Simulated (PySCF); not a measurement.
**C11H20O: density, localisation and related maps**

```xyz
32

O    -0.8357   -1.4652    1.6231
C    -1.1555   -1.3197    0.4647
C    -0.3836   -1.9755   -0.6585
C     1.0106   -2.4563   -0.2729
C     1.9313   -1.3617    0.2685
C     2.1841   -0.1777   -0.6768
C     2.1279    1.1883    0.0099
C     0.7559    1.5705    0.5677
C    -0.3173    1.7412   -0.5014
C    -1.7280    2.0062    0.0154
C    -2.3867    0.8773    0.8099
C    -2.3804   -0.4898    0.1150
H    -0.3600   -1.2882   -1.5199
H    -1.0042   -2.8248   -1.0021
H     0.9120   -3.2396    0.4951
H     1.4676   -2.9364   -1.1552
H     1.4977   -1.0025    1.2135
H     2.8925   -1.8229    0.5476
H     3.1660   -0.2914   -1.1642
H     1.4581   -0.1896   -1.5069
H     2.8648    1.2046    0.8318
H     2.4547    1.9652   -0.7039
H     0.8474    2.5142    1.1328
H     0.4363    0.8177    1.3067
H    -0.0233    2.5703   -1.1688
H    -0.3415    0.8516   -1.1530
H    -1.7237    2.9153    0.6420
H    -2.3712    2.2433   -0.8502
H    -3.4271    1.1715    1.0186
H    -1.9087    0.7471    1.7947
H    -3.2369   -1.0822    0.4800
H    -2.5036   -0.3932   -0.9756
```

Geometry: PBE0-D3(BJ)/def2-SVP.

Level of theory: PBE0/pcSseg-1, SCF density, gas phase, non-relativistic in PySCF.

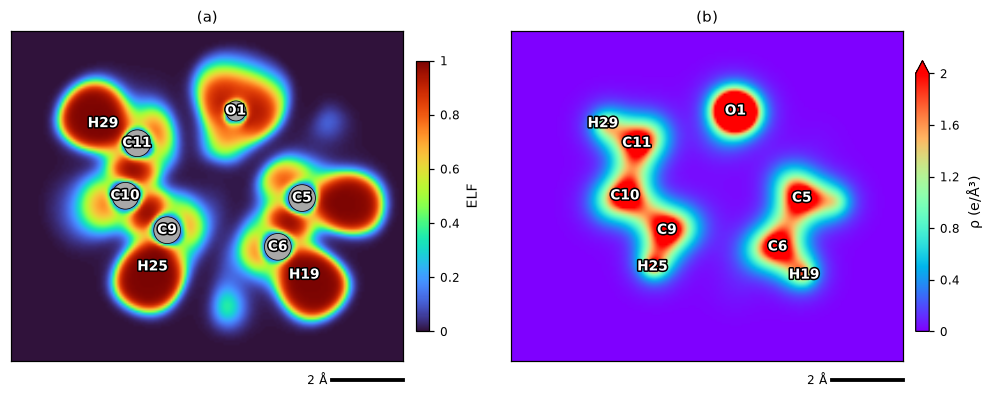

Figure 1. (a) ELF; (b) electron density on the plane of atoms C10, C9 and H25. Grey discs cover the atomic cores in the ELF map.

What does the map show?

Answer. The plane passes through O, C and H nuclei.
C–C (1.54 Å): ρ at the midpoint is about 1.6 e/Å³; the ELF peaks at about 0.95 between the atoms: a covalent bond.
C–H (1.10 Å): ρ at the midpoint is about 1.9 e/Å³; the ELF climbs to about 1 towards the hydrogen, as it does in any bond to H (a covalent bond by its length).
The ELF also peaks beside O1, away from the bonds: lone-pair regions.

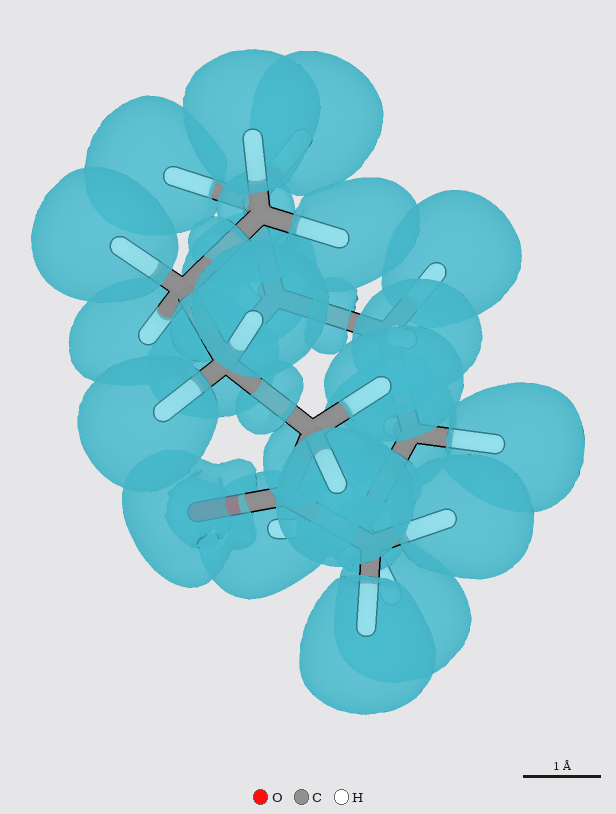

Figure 2. Isosurface of the electron localisation function at 0.75 (cyan), seen at an oblique angle. Only the valence region is drawn (cores and ρ < 0.01 e/Å³ removed).

Identify the bonds, lone pairs and shells in this picture.

Answer. The surface consists of eleven regions between bonded C–C atoms (shared pairs), 20 regions around hydrogen nuclei and one region on O in which the atom's valence shell and bonds are merged. Profiles from the grid: C–O (1.21 Å): the ELF peaks at about 0.85 between the atoms (a multiple bond). C–C (1.51 Å): the ELF peaks at about 0.95 between the atoms; localised, covalent bonding.

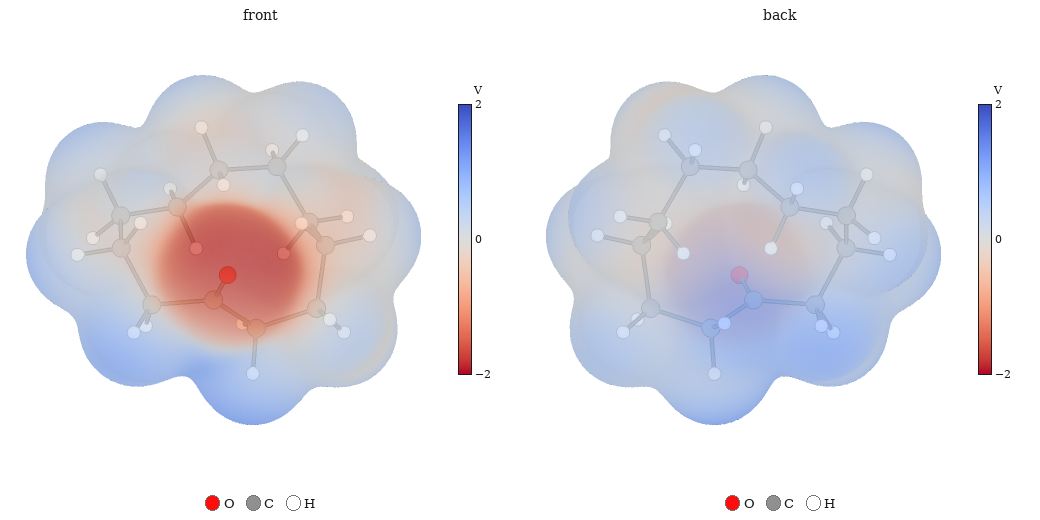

Figure 3. The electrostatic potential painted on the density surface at 0.002 e/bohr³, seen from the front and from behind; red is negative and blue positive.

Where is the surface potential most negative and most positive?

Answer. The most negative region (about −1.7 V) lies over O1, the most positive (about +0.9 V) over C2, H13 and H14. O1 is a likely acceptor of a hydrogen bond.

Cost: the PBE0/pcSseg-1 NMR shielding run behind this (32 atoms in its input) took 3 min of wall time on one thread of Intel Xeon Platinum 8488C, with a peak memory of 1.8 GiB. The host was shared with other jobs, which can slow a run.
